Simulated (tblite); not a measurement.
Geometry relaxation, with input and output: C3H7ClOSi2

System: C3H7ClOSi2, SMILES O=C(Cl)C=C([SiH3])[SiH3].
Method: GFN2-xTB geometry optimisation, gas phase (tblite 0.8.0).

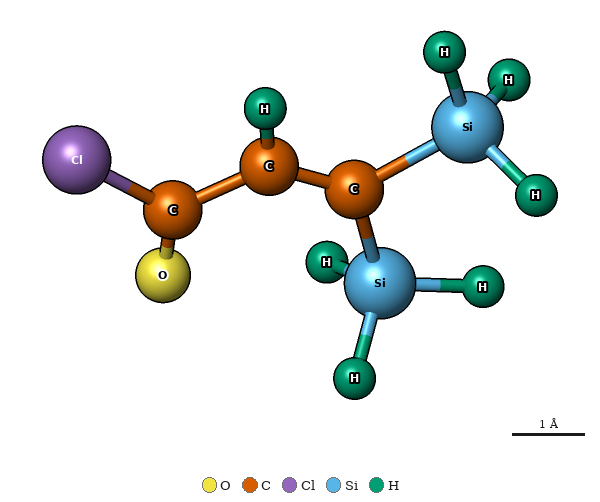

**Figure 1.** The starting structure (ball-and-stick view, seen at a tilt). Bond lengths as drawn: C–C 1.34 to 1.50 Å, C–Cl 1.77 Å, C–H 1.10 Å, C–O 1.21 Å, C–Si 1.86 Å and H–Si 1.48 to 1.49 Å.

**Input file**
```
{"job": {"kind": "relax", "xc": "GFN2-xTB", "basis": "xTB"}, "charge": 0, "multiplicity": 1}
O      2.228400     1.597600    -0.402000
C      2.339700     0.549800     0.202000
Cl     3.873600    -0.033600     0.869000
C      1.155900    -0.345500     0.440200
C     -0.122900    -0.162500     0.068100
Si    -1.473500    -1.380900     0.438200
Si    -0.839700     1.259800    -0.887800
H      1.429500    -1.245900     1.009800
H     -0.867400    -2.512300     1.199600
H     -2.055300    -1.917300    -0.808600
H     -2.516000    -0.753700     1.283400
H     -0.197300     1.339700    -2.213700
H     -0.661500     2.510900    -0.102700
H     -2.294200     1.093600    -1.117600
```

The first line tells a small driver script what to run in tblite; the rest is the geometry in Å.

Hardware: 1 CPU thread, shared host.

Command:
```bash
OMP_NUM_THREADS=1 python <driver script> task.json out
```

**The program's output**
```
step      E/eV     max force
  0    -599.23304    2.399
  1    -599.37608    2.025
  2    -599.42964    1.057
  3    -599.45116    0.432
  4    -599.47546    0.613
  5    -599.49799    0.710
  6    -599.51376    0.543
  7    -599.52775    0.493
  8    -599.54274    0.539
  9    -599.55380    0.487
 10    -599.56086    0.227
 11    -599.56640    0.258
 12    -599.57365    0.450
 13    -599.58577    0.702
 14    -599.60102    0.701
 15    -599.61501    0.429
 16    -599.62438    0.160
 17    -599.62819    0.216
 18    -599.63060    0.194
 19    -599.63355    0.147
 20    -599.63693    0.180
 21    -599.64066    0.299
 22    -599.64388    0.290
 23    -599.64625    0.165
 24    -599.64784    0.116
 25    -599.64907    0.150
 26    -599.64997    0.153
 27    -599.65038    0.078
 28    -599.65054    0.033
 29    -599.65067    0.054
 30    -599.65088    0.096
 31    -599.65112    0.105
 32    -599.65130    0.061
 33    -599.65138    0.019
 34    -599.65142    0.024
 35    -599.65145    0.033
 36    -599.65148    0.027
 37    -599.65150    0.010
 38    -599.65151    0.009
```

**Trajectory as extended XYZ (Å, eV, eV/Å), 8 of the 39 frames kept, from step=0 to step=38**
```
14
Properties=species:S:1:pos:R:3:forces:R:3 step=0 energy=-599.23304
O     2.2284    1.5976   -0.4020    0.7200  -1.2220   0.8210
C     2.3397    0.5498    0.2020   -2.0660   0.8370  -0.8880
Cl    3.8736   -0.0336    0.8690   -0.5580   0.2380  -0.2640
C     1.1559   -0.3455    0.4402    1.0050  -0.4120   0.5030
C    -0.1229   -0.1625    0.0681    0.9750   0.1340   0.0740
Si   -1.4735   -1.3809    0.4382   -0.4470  -1.3180   0.7330
Si   -0.8397    1.2598   -0.8878    0.2210   1.5830  -0.6380
H     1.4295   -1.2459    1.0098   -0.1330   0.2890  -0.2170
H    -0.8674   -2.5123    1.1996   -0.2020   0.2840  -0.2030
H    -2.0553   -1.9173   -0.8086    0.1200   0.1870   0.1870
H    -2.5160   -0.7537    1.2834    0.2490  -0.0720  -0.2450
H    -0.1973    1.3397   -2.2137   -0.0840  -0.0370   0.2510
H    -0.6615    2.5109   -0.1027   -0.0330  -0.3930  -0.2220
H    -2.2942    1.0936   -1.1176    0.2320  -0.0990   0.1090
14
Properties=species:S:1:pos:R:3:forces:R:3 step=5 energy=-599.49799
O     2.2447    1.5914   -0.3965   -0.3330   0.5140  -0.3590
C     2.2504    0.5579    0.1815   -0.2460  -0.5970   0.2830
Cl    3.8042   -0.0200    0.8451   -0.0970  -0.0930   0.0300
C     1.1494   -0.3664    0.4555    0.2150   0.0240   0.0320
C    -0.1191   -0.1604    0.0620    0.0260  -0.0510   0.0360
Si   -1.4654   -1.4262    0.4680   -0.0260  -0.1940   0.1030
Si   -0.8059    1.3222   -0.9109    0.1500   0.0790  -0.0020
H     1.4421   -1.2581    1.0164   -0.1360   0.2530  -0.1730
H    -0.8681   -2.5316    1.2105    0.0040  -0.0740   0.0450
H    -2.0433   -1.9007   -0.7904    0.0350   0.0020   0.0130
H    -2.4962   -0.7589    1.2651    0.0410  -0.0080   0.0040
H    -0.1849    1.3447   -2.2253    0.1070   0.0650  -0.0590
H    -0.6547    2.5209   -0.1004    0.0860   0.0860   0.0000
H    -2.2538    1.0848   -1.1026    0.1740  -0.0070   0.0470
14
Properties=species:S:1:pos:R:3:forces:R:3 step=11 energy=-599.56640
O     2.1252    1.5978   -0.4258    0.0450   0.1050  -0.0420
C     2.1878    0.5649    0.1654   -0.1090  -0.0980   0.0230
Cl    3.7323   -0.0273    0.8331    0.0110   0.2270  -0.1220
C     1.1233   -0.3647    0.4497   -0.0300  -0.1350   0.0600
C    -0.1446   -0.1733    0.0628   -0.0640   0.0100  -0.0150
Si   -1.4542   -1.4728    0.4960   -0.0370   0.0610  -0.0430
Si   -0.7270    1.3530   -0.9122   -0.0300   0.0000  -0.0080
H     1.4228   -1.2418    1.0016    0.0060  -0.1370   0.0830
H    -0.8606   -2.5846    1.2432   -0.0320   0.0540  -0.0370
H    -2.0249   -1.9032   -0.7792    0.0080  -0.1060   0.0040
H    -2.4754   -0.7679    1.2687   -0.0100  -0.0590   0.0870
H    -0.1312    1.3760   -2.2447    0.0990   0.0450   0.0970
H    -0.6073    2.5605   -0.1008    0.1370  -0.0300  -0.0480
H    -2.1667    1.0830   -1.0799    0.0060   0.0620  -0.0370
14
Properties=species:S:1:pos:R:3:forces:R:3 step=16 energy=-599.62438
O     1.9778    1.5948   -0.4507   -0.0720  -0.1380   0.0390
C     2.1057    0.5638    0.1433    0.1150  -0.0200   0.0790
Cl    3.7057    0.0969    0.7592   -0.0510   0.0780  -0.0650
C     1.0869   -0.4074    0.4591    0.0510   0.0570   0.0130
C    -0.1785   -0.1935    0.0706    0.0540  -0.0820   0.0140
Si   -1.4864   -1.4881    0.4968   -0.0330  -0.0560   0.0320
Si   -0.6623    1.3649   -0.9049    0.0600   0.0120   0.0120
H     1.3862   -1.2852    1.0203    0.0580   0.1040  -0.0690
H    -0.8757   -2.5902    1.2443    0.0050   0.0040  -0.0070
H    -2.0101   -1.9856   -0.7762   -0.0740   0.0210   0.0570
H    -2.4737   -0.8137    1.3397   -0.0660  -0.0430  -0.0610
H    -0.0099    1.4355   -2.1991    0.0570  -0.0870  -0.1170
H    -0.4668    2.5775   -0.1325    0.0010   0.0650   0.1450
H    -2.0994    1.1299   -1.0919   -0.1050   0.0840  -0.0720
14
Properties=species:S:1:pos:R:3:forces:R:3 step=22 energy=-599.64388
O     1.9202    1.5779   -0.4578    0.0670   0.2610  -0.1070
C     2.0977    0.5641    0.1507   -0.0940  -0.1680   0.0290
Cl    3.7157    0.1538    0.7275   -0.0490   0.0250  -0.0130
C     1.0865   -0.4123    0.4705    0.0470  -0.0300  -0.0090
C    -0.1791   -0.2069    0.0682    0.0360  -0.0040   0.0680
Si   -1.4959   -1.4987    0.5026    0.0280   0.0090  -0.0110
Si   -0.6337    1.3769   -0.9046   -0.0080  -0.0550   0.0260
H     1.4109   -1.2862    1.0196   -0.0440   0.0100   0.0080
H    -0.8740   -2.5979    1.2474   -0.0100   0.0230  -0.0100
H    -2.0456   -2.0008   -0.7565   -0.0350   0.0140   0.0180
H    -2.5074   -0.8427    1.3327    0.0010  -0.0150  -0.0420
H     0.0284    1.4074   -2.2056   -0.0340  -0.0430   0.0490
H    -0.4370    2.5765   -0.0944   -0.0250  -0.0840  -0.0040
H    -2.0872    1.1885   -1.1225    0.1210   0.0590  -0.0020
14
Properties=species:S:1:pos:R:3:forces:R:3 step=27 energy=-599.65038
O     1.9146    1.5898   -0.4628   -0.0050  -0.0420   0.0220
C     2.0913    0.5693    0.1421    0.0180   0.0690  -0.0320
Cl    3.7107    0.1729    0.7169    0.0000  -0.0030   0.0020
C     1.0920   -0.4144    0.4691   -0.0140   0.0110  -0.0150
C    -0.1767   -0.2114    0.0780   -0.0190   0.0010  -0.0110
Si   -1.4954   -1.5008    0.5027   -0.0230  -0.0040  -0.0020
Si   -0.6202    1.3691   -0.8978   -0.0050   0.0010  -0.0010
H     1.4160   -1.2851    1.0221    0.0120   0.0050   0.0040
H    -0.8735   -2.5976    1.2476    0.0040  -0.0020   0.0020
H    -2.0671   -1.9994   -0.7466    0.0070   0.0020  -0.0220
H    -2.5208   -0.8535    1.3184   -0.0020   0.0200   0.0120
H     0.0321    1.3827   -2.2009    0.0210  -0.0260   0.0100
H    -0.4364    2.5583   -0.0761    0.0170  -0.0130   0.0240
H    -2.0674    1.2197   -1.1348   -0.0110  -0.0170   0.0080
14
Properties=species:S:1:pos:R:3:forces:R:3 step=33 energy=-599.65138
O     1.9144    1.5952   -0.4650   -0.0100  -0.0030  -0.0030
C     2.0900    0.5745    0.1383   -0.0060  -0.0050   0.0050
Cl    3.7091    0.1760    0.7150   -0.0030   0.0010  -0.0020
C     1.0911   -0.4113    0.4651    0.0000   0.0030   0.0090
C    -0.1796   -0.2133    0.0772    0.0060   0.0010  -0.0020
Si   -1.5013   -1.5013    0.5016    0.0150   0.0110  -0.0030
Si   -0.6214    1.3672   -0.8966    0.0040  -0.0070   0.0040
H     1.4200   -1.2787    1.0210    0.0000   0.0010  -0.0070
H    -0.8744   -2.5961    1.2468   -0.0160   0.0030  -0.0050
H    -2.0677   -1.9973   -0.7528    0.0070   0.0080   0.0110
H    -2.5230   -0.8476    1.3194    0.0110  -0.0030  -0.0090
H     0.0405    1.3664   -2.1951    0.0000  -0.0030   0.0040
H    -0.4298    2.5476   -0.0633    0.0010  -0.0060   0.0000
H    -2.0685    1.2181   -1.1338   -0.0080  -0.0020   0.0000
14
Properties=species:S:1:pos:R:3:forces:R:3 step=38 energy=-599.65151
O     1.9125    1.5950   -0.4657   -0.0010   0.0060  -0.0030
C     2.0894    0.5752    0.1386    0.0000  -0.0050   0.0030
Cl    3.7086    0.1766    0.7144    0.0020   0.0060  -0.0030
C     1.0913   -0.4104    0.4662    0.0050  -0.0040   0.0000
C    -0.1787   -0.2131    0.0767    0.0030  -0.0010   0.0060
Si   -1.4997   -1.4995    0.5009   -0.0020  -0.0040   0.0010
Si   -0.6221    1.3661   -0.8963   -0.0010   0.0010  -0.0010
H     1.4207   -1.2786    1.0200   -0.0010  -0.0040   0.0030
H    -0.8777   -2.5960    1.2460   -0.0030  -0.0070   0.0030
H    -2.0663   -1.9951   -0.7523    0.0000   0.0030  -0.0080
H    -2.5212   -0.8464    1.3179    0.0000   0.0080   0.0010
H     0.0413    1.3636   -2.1937   -0.0020   0.0000  -0.0030
H    -0.4291    2.5449   -0.0616   -0.0020   0.0010   0.0000
H    -2.0697    1.2172   -1.1333    0.0010   0.0000   0.0010
```

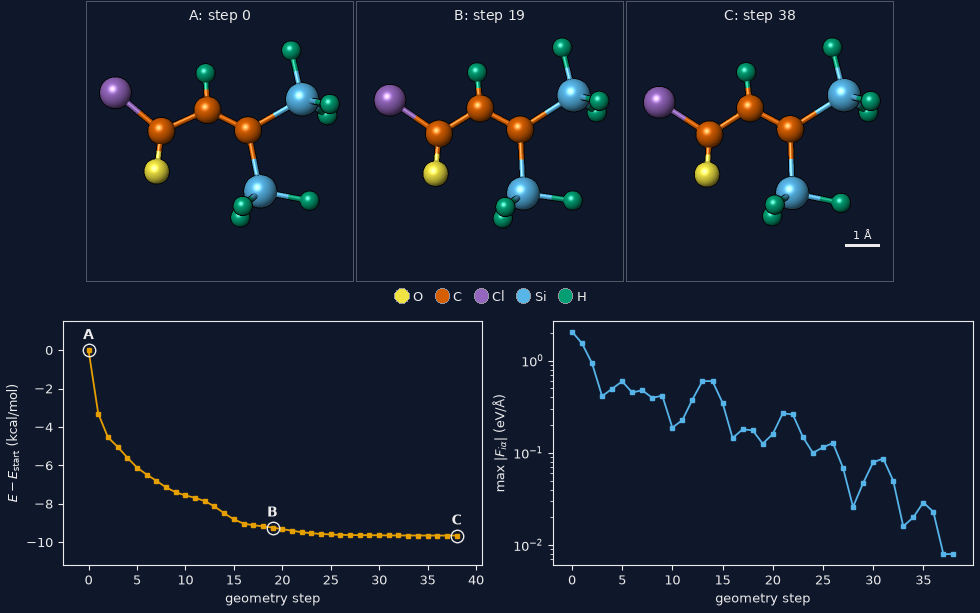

**Figure 2.** Frames of the relaxation (ball-and-stick view, seen at a tilt) above the curves, on which the letters mark them (steps are counted from 0).

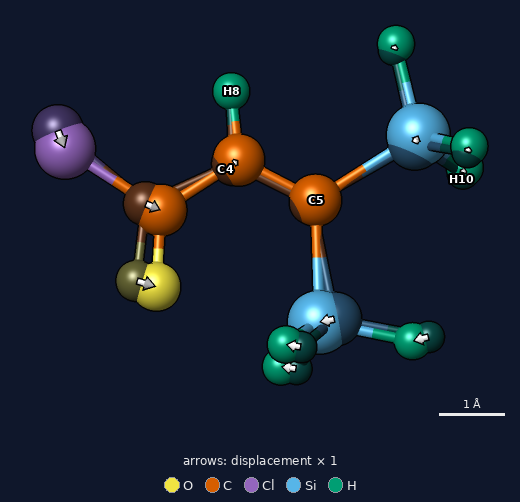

**Figure 3.** Start (faint) and end (solid) with the displacements as white arrows, at true length (ball-and-stick view, seen at a tilt). The two geometries are laid on each other by the best rigid fit. After 38 geometry steps the energy has fallen by 9.65 kcal/mol. Largest force component: 2.1 eV/Å at the start, 0.008 eV/Å at the end. O1 moves most after the best rigid fit: 0.32 Å. Largest moves by element: O 0.32 Å, Cl 0.31 Å, H 0.26 Å, C 0.26 Å, Si 0.24 Å. Among the contacts that change: C2–C4 1.503 → 1.440 Å, C5–Si7 1.858 → 1.907 Å, C5–Si6 1.856 → 1.892 Å, Si6–H9 1.492 → 1.464 Å. Among the angles that change: Si6–C5–Si7 108.9° → 121.0°, C2–C4–C5 128.6° → 119.3°, C5–Si7–H14 111.9° → 103.1°. (Atoms are counted from 1 in the order of the input.)

**Results in brief**

| quantity | value |
| --- | --- |
| outcome | converged |
| total energy | −599.6515 eV |
| peak memory | 0.17 GiB |
